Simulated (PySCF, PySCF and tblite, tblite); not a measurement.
# C₇H₉N: conformers and averaged spectra

Aim: find the conformers of C₇H₉N (`Cc1ccccc1N`), weigh them, and average their properties.

Computed with tblite 0.8.0 (tight binding) and PySCF 2.14.0 (DFT, with response routines of our own); each step states its level. Atoms count from 0 throughout.

## (1) The starting structure

17 atoms, charge 0, multiplicity 1; geometry from: MMFF94s geometry.

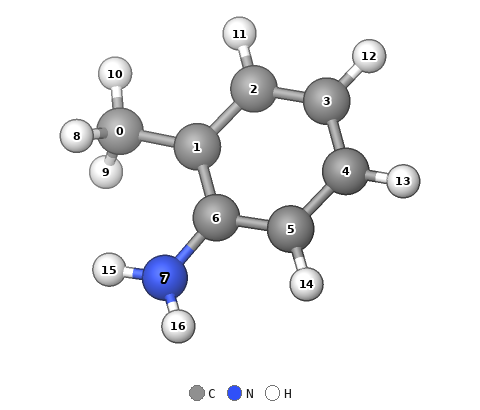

The starting geometry (carbon grey, nitrogen blue, hydrogen white), atoms numbered.

## (2) GFN2-xTB relaxation, conformer 1

Job settings and geometry (Å):

```
{"job": {"xc": "GFN2-xTB", "basis": "xTB", "kind": "relax"}, "charge": 0, "multiplicity": 1}
C     -2.067200    -0.529400     0.117600
C     -0.589000    -0.374900    -0.011300
C      0.207200    -1.530200    -0.220000
C      1.584200    -1.428300    -0.338400
C      2.204900    -0.200000    -0.203600
C      1.432700     0.945700     0.005600
C      0.042200     0.879300     0.096100
N     -0.670300     2.040100     0.355600
H     -2.572500     0.035400    -0.672500
H     -2.419900    -0.169200     1.099900
H     -2.390200    -1.574200     0.023900
H     -0.276700    -2.506200    -0.309000
H      2.172800    -2.329000    -0.489300
H      3.291200    -0.121200    -0.287300
H      1.938800     1.912600     0.108800
H     -1.688400     2.028100     0.357900
H     -0.206700     2.933500     0.356000
```

Run with:

```sh
OMP_NUM_THREADS=1 python ens_run.py task.json out
```

One launch serves the whole session.

What it wrote:

```text
step      E/eV     max force
  0    -611.76600    1.428
  1    -611.80703    0.515
  2    -611.82157    0.298
  3    -611.83472    0.277
  4    -611.83862    0.151
  5    -611.84104    0.147
  6    -611.84410    0.183
  7    -611.84783    0.230
  8    -611.85056    0.176
  9    -611.85273    0.154
 10    -611.85570    0.184
 11    -611.85973    0.288
 12    -611.86380    0.294
 13    -611.86696    0.130
 14    -611.86797    0.077
 15    -611.86871    0.087
 16    -611.86942    0.103
 17    -611.86991    0.064
 18    -611.87016    0.037
 19    -611.87016    0.037
 20    -611.87027    0.032
 21    -611.87070    0.033
 22    -611.87083    0.035
 23    -611.87110    0.038
 24    -611.87134    0.036
 25    -611.87156    0.036
 26    -611.87171    0.033
 27    -611.87188    0.032
 28    -611.87209    0.033
 29    -611.87230    0.035
 30    -611.87246    0.025
 31    -611.87259    0.028
 32    -611.87272    0.028
 33    -611.87283    0.024
 34    -611.87290    0.018
 35    -611.87293    0.013
 36    -611.87296    0.015
 37    -611.87300    0.017
 38    -611.87305    0.017
 39    -611.87309    0.017
 40    -611.87312    0.015
 41    -611.87315    0.016
 42    -611.87318    0.014
 43    -611.87320    0.016
 44    -611.87324    0.021
 45    -611.87327    0.021
 46    -611.87330    0.016
 47    -611.87333    0.010
 48    -611.87334    0.011
 49    -611.87335    0.008
 50    -611.87336    0.008
 51    -611.87337    0.009
 52    -611.87338    0.008
 53    -611.87339    0.008
 54    -611.87340    0.006
 55    -611.87340    0.006
 56    -611.87341    0.005
 57    -611.87341    0.005
 58    -611.87341    0.004
```

Hardware: 1 thread of Arm Neoverse V2, shared host.

The energy fell by 0.107 eV, and the atoms moved 0.07 Å (root mean square).

## (3) DFT optimisation, start 1: PBE0-D3(BJ)/def2-SVP

Job settings and geometry (Å):

```
{"job": {"kind": "geom", "xc": "PBE0", "basis": "def2-SVP", "d3": "d3bj", "grid": 1, "maxiter": 40}, "charge": 0, "multiplicity": 1}
C     -2.068343    -0.510063     0.141649
C     -0.577098    -0.392368     0.014351
C      0.203658    -1.509052    -0.231286
C      1.581305    -1.420539    -0.341660
C      2.196224    -0.189146    -0.203987
C      1.435935     0.938685     0.035246
C      0.049338     0.856197     0.146664
N     -0.686291     1.987782     0.459426
H     -2.574580     0.063689    -0.637214
H     -2.400579    -0.135737     1.109758
H     -2.375537    -1.548420     0.048565
H     -0.278230    -2.471166    -0.336710
H      2.167901    -2.306595    -0.532174
H      3.269835    -0.103452    -0.287210
H      1.913159     1.903435     0.141167
H     -1.649867     1.985705     0.167142
H     -0.213826     2.863075     0.296366
```

What it wrote:

```text
step      E/eV     max force
  0     -8879.51507   0.6306
  1     -8879.55698   0.1196
  2     -8879.55750   0.0199
```

It took 31 s on 1 thread of Arm Neoverse V2, shared host; peak memory 0.62 GiB.

Relaxing gained 0.042 eV and moved the atoms by 0.02 Å on average (rms).

## (4) Shieldings, conformer 1: WP04/pcSseg-1 in chloroform

Job settings and geometry (Å):

```
{"job": {"xc": "WP04", "basis": "pcSseg-1", "solvent": "chloroform", "kind": "nmr", "pop": true}, "charge": 0, "multiplicity": 1}
C     -2.068631    -0.501119     0.148016
C     -0.579228    -0.396676     0.013919
C      0.211417    -1.518326    -0.237895
C      1.598622    -1.434454    -0.348295
C      2.212212    -0.192162    -0.203853
C      1.447667     0.943110     0.042649
C      0.051051     0.861119     0.154362
N     -0.699488     1.984324     0.452998
H     -2.596438     0.083782    -0.627691
H     -2.411936    -0.121807     1.125797
H     -2.404493    -1.542500     0.052204
H     -0.282347    -2.488572    -0.346072
H      2.191940    -2.329981    -0.543959
H      3.298277    -0.100731    -0.285969
H      1.933809     1.916725     0.153764
H     -1.664060     1.975991     0.149541
H     -0.245369     2.873308     0.290577
```

What it wrote:

```text
coarse grid: 14248 points
cycle   1  E = -334.7602691887  dE =  1.047e+00  |g| = 7.218e-01  |ddm| = 4.117e+00
cycle   2  E = -334.7236461695  dE =  3.662e-02  |g| = 8.264e-01  |ddm| = 1.461e+00
cycle   3  E = -334.8920225604  dE = -1.684e-01  |g| = 7.800e-02  |ddm| = 7.544e-01
cycle   4  E = -334.8929715678  dE = -9.490e-04  |g| = 4.174e-02  |ddm| = 8.637e-02
cycle   5  E = -334.8933935327  dE = -4.220e-04  |g| = 9.944e-03  |ddm| = 4.821e-02
cycle   6  E = -334.8934144142  dE = -2.088e-05  |g| = 5.139e-03  |ddm| = 1.311e-02
cycle   7  E = -334.8934209700  dE = -6.556e-06  |g| = 6.790e-04  |ddm| = 4.406e-03
final grid: 137800 points
cycle   8  E = -334.9628627592  dE = -7.331e-05  |g| = 8.516e-03  |ddm| = 6.577e-02
cycle   9  E = -334.9628585511  dE =  4.208e-06  |g| = 9.602e-03  |ddm| = 1.744e-02
cycle  10  E = -334.9628815469  dE = -2.300e-05  |g| = 6.447e-04  |ddm| = 8.754e-03
cycle  11  E = -334.9628816125  dE = -6.560e-08  |g| = 3.547e-04  |ddm| = 7.317e-04
cycle  12  E = -334.9628816409  dE = -2.833e-08  |g| = 6.923e-05  |ddm| = 3.495e-04
cycle  13  E = -334.9628816416  dE = -7.331e-10  |g| = 4.644e-05  |ddm| = 1.016e-04
cycle  14  E = -334.9628816422  dE = -5.800e-10  |g| = 4.665e-06  |ddm| = 4.161e-05
converged SCF energy = -334.9628816422

GIAO shielding tensors (ppm)
atom      isotropic    diamagn.    paramagn.     s11        s22        s33       span
  0 C      152.149     247.729     -95.580    142.079    143.791    170.576     28.496
  1 C       45.977     261.011    -215.035    -38.824     20.816    155.938    194.762
  2 C       37.503     252.883    -215.380    -67.867     35.060    145.316    213.183
  3 C       51.108     255.113    -204.005    -52.863     44.651    161.536    214.399
  4 C       40.163     254.597    -214.434    -69.851     29.754    160.587    230.438
  5 C       55.476     255.133    -199.657    -33.772     50.137    150.064    183.836
  6 C       20.450     253.658    -233.208    -70.364     -4.456    136.170    206.534
  7 N      177.732     320.590    -142.858    147.580    169.740    215.877     68.297
  8 H       29.493      29.955      -0.462     25.319     28.159     35.000      9.682
  9 H       29.451      29.683      -0.233     25.297     28.247     34.809      9.512
 10 H       29.413      29.494      -0.080     24.574     28.877     34.789     10.215
 11 H       24.655      32.725      -8.070     21.078     24.204     28.685      7.607
 12 H       25.058      30.468      -5.410     21.874     26.001     27.298      5.424
 13 H       24.662      29.916      -5.254     21.516     25.277     27.192      5.676
 14 H       25.153      32.035      -6.882     21.255     25.197     29.007      7.752
 15 H       28.112      33.215      -5.103     20.530     28.813     34.992     14.463
 16 H       27.997      31.377      -3.380     21.018     26.861     36.114     15.096
```

It took 24 s on 1 thread of Arm Neoverse V2, shared host; peak memory 1.1 GiB.

In short: HOMO -7.00 eV, LUMO -2.03 eV; dipole 2.26 D.

## (5) Single-point energy, conformer 1: B3LYP/def2-TZVP in chloroform

The job, as its differences from that of step 4:

```diff
@@ -1,2 +1,2 @@
-{"job": {"xc": "WP04", "basis": "pcSseg-1", "solvent": "chloroform", "kind": "nmr", "pop": true}, "charge": 0, "multiplicity": 1}
+{"job": {"xc": "B3LYP", "basis": "def2-TZVP", "solvent": "chloroform", "kind": "sp"}, "charge": 0, "multiplicity": 1}
 C     -2.068631    -0.501119     0.148016
```

What it wrote:

```text
coarse grid: 14248 points
cycle   1  E = -326.9959958683  dE =  1.144e+00  |g| = 5.230e-01  |ddm| = 3.395e+00
cycle   2  E = -326.9759539585  dE =  2.004e-02  |g| = 6.013e-01  |ddm| = 1.071e+00
cycle   3  E = -327.0672342230  dE = -9.128e-02  |g| = 5.353e-02  |ddm| = 6.007e-01
cycle   4  E = -327.0673242111  dE = -8.999e-05  |g| = 4.818e-02  |ddm| = 8.134e-02
cycle   5  E = -327.0679417713  dE = -6.176e-04  |g| = 7.586e-03  |ddm| = 4.369e-02
cycle   6  E = -327.0679551855  dE = -1.341e-05  |g| = 2.725e-03  |ddm| = 8.359e-03
cycle   7  E = -327.0679567102  dE = -1.525e-06  |g| = 4.087e-04  |ddm| = 2.121e-03
final grid: 137800 points
cycle   8  E = -327.0558579077  dE = -8.800e-05  |g| = 6.941e-03  |ddm| = 1.966e-01
cycle   9  E = -327.0558550281  dE =  2.880e-06  |g| = 7.717e-03  |ddm| = 1.353e-02
cycle  10  E = -327.0558692601  dE = -1.423e-05  |g| = 7.008e-04  |ddm| = 7.586e-03
cycle  11  E = -327.0558693203  dE = -6.026e-08  |g| = 4.449e-04  |ddm| = 8.907e-04
cycle  12  E = -327.0558693674  dE = -4.709e-08  |g| = 6.813e-05  |ddm| = 3.686e-04
cycle  13  E = -327.0558693682  dE = -7.883e-10  |g| = 3.835e-05  |ddm| = 8.156e-05
cycle  14  E = -327.0558693686  dE = -3.710e-10  |g| = 5.029e-06  |ddm| = 3.103e-05
converged SCF energy = -327.0558693686
```

Run time: 29 s. Hardware: 1 thread of Arm Neoverse V2, shared host; peak memory 1.1 GiB.

Key values: HOMO -5.61 eV, LUMO -0.16 eV; dipole 2.34 D.

## (6) Couplings, conformer 1: B3LYP/pcSseg-1+pcJ-1

The job, as its differences from that of step 5:

```diff
@@ -1,2 +1,2 @@
-{"job": {"xc": "B3LYP", "basis": "def2-TZVP", "solvent": "chloroform", "kind": "sp"}, "charge": 0, "multiplicity": 1}
+{"job": {"xc": "B3LYP", "basis": {"default": "pcSseg-1", "H": "pcJ-1"}, "nuclei": ["H", "F", "P", "Si", "B"], "kind": "j"}, "charge": 0, "multiplicity": 1}
 C     -2.068631    -0.501119     0.148016
```

What it wrote:

```text
coarse grid: 14248 points
cycle   1  E = -326.7724330342  dE =  1.155e+00  |g| = 5.096e-01  |ddm| = 3.774e+00
cycle   2  E = -326.7529516186  dE =  1.948e-02  |g| = 5.892e-01  |ddm| = 1.108e+00
cycle   3  E = -326.8419888383  dE = -8.904e-02  |g| = 6.798e-02  |ddm| = 6.104e-01
cycle   4  E = -326.8425450721  dE = -5.562e-04  |g| = 4.941e-02  |ddm| = 1.086e-01
cycle   5  E = -326.8432252266  dE = -6.802e-04  |g| = 6.979e-03  |ddm| = 5.885e-02
cycle   6  E = -326.8432359367  dE = -1.071e-05  |g| = 2.988e-03  |ddm| = 9.291e-03
cycle   7  E = -326.8432378312  dE = -1.894e-06  |g| = 3.940e-04  |ddm| = 2.375e-03
final grid: 137800 points
cycle   8  E = -326.9060661820  dE = -4.970e-05  |g| = 6.545e-03  |ddm| = 4.134e-02
cycle   9  E = -326.9060630667  dE =  3.115e-06  |g| = 7.509e-03  |ddm| = 1.260e-02
cycle  10  E = -326.9060769073  dE = -1.384e-05  |g| = 6.900e-04  |ddm| = 6.923e-03
cycle  11  E = -326.9060769890  dE = -8.167e-08  |g| = 3.976e-04  |ddm| = 1.088e-03
cycle  12  E = -326.9060770316  dE = -4.263e-08  |g| = 6.910e-05  |ddm| = 4.332e-04
cycle  13  E = -326.9060770325  dE = -9.086e-10  |g| = 3.353e-05  |ddm| = 8.423e-05
cycle  14  E = -326.9060770328  dE = -2.690e-10  |g| = 4.689e-06  |ddm| = 3.419e-05
converged SCF energy = -326.9060770328

Indirect spin-spin couplings (Hz)
  i      j    bonds     total        FC       PSO       DSO        SD
  8 H    9 H    2    -17.284   -17.296     2.190    -2.179         -
  8 H   10 H    2    -15.358   -15.273     2.186    -2.271         -
  8 H   11 H    4     -1.411    -1.239     0.740    -0.913         -
  8 H   12 H    5      0.476     0.675     0.930    -1.129         -
  8 H   13 H    6     -1.301    -1.096     0.897    -1.102         -
  8 H   14 H    5      0.235     0.420     0.856    -1.041         -
  8 H   15 H    5      0.325    -0.148    -2.388     2.860         -
  8 H   16 H    5      0.310     0.492     1.033    -1.215         -
  9 H   10 H    2    -14.579   -14.465     2.237    -2.352         -
  9 H   11 H    4     -1.323    -1.140     0.822    -1.004         -
  9 H   12 H    5      0.424     0.625     0.944    -1.146         -
  9 H   13 H    6     -1.222    -1.017     0.897    -1.102         -
  9 H   14 H    5      0.211     0.392     0.846    -1.026         -
  9 H   15 H    5      0.603     0.301    -1.551     1.853         -
  9 H   16 H    5     -0.226    -0.032     1.329    -1.522         -
 10 H   11 H    4     -0.157    -0.451    -1.586     1.880         -
 10 H   13 H    6     -0.248    -0.045     0.920    -1.123         -
 10 H   14 H    5      0.496     0.720     1.142    -1.366         -
 10 H   15 H    5     -0.437    -0.330     0.874    -0.981         -
 11 H   12 H    3      8.228     8.444     0.111    -0.328         -
 11 H   13 H    4      1.037     1.352     1.488    -1.802         -
 11 H   16 H    5      0.567     0.826     1.321    -1.581         -
 12 H   13 H    3      8.246     8.485     0.211    -0.451         -
 12 H   14 H    4      0.680     1.000     1.468    -1.788         -
 12 H   15 H    6     -0.421    -0.175     1.044    -1.290         -
 12 H   16 H    6     -0.253    -0.028     1.043    -1.268         -
 13 H   14 H    3      8.739     8.963     0.064    -0.288         -
 13 H   15 H    5      0.326     0.573     1.251    -1.499         -
 14 H   15 H    4     -0.430    -0.090     1.654    -1.993         -
 15 H   16 H    2     -1.726    -2.070     5.262    -4.919         -
```

Wall time 39 s (1 thread of Arm Neoverse V2, shared host); peak memory 0.99 GiB.

This run: HOMO -5.57 eV, LUMO -0.05 eV; dipole 1.88 D.

[end of part 1 of 2]
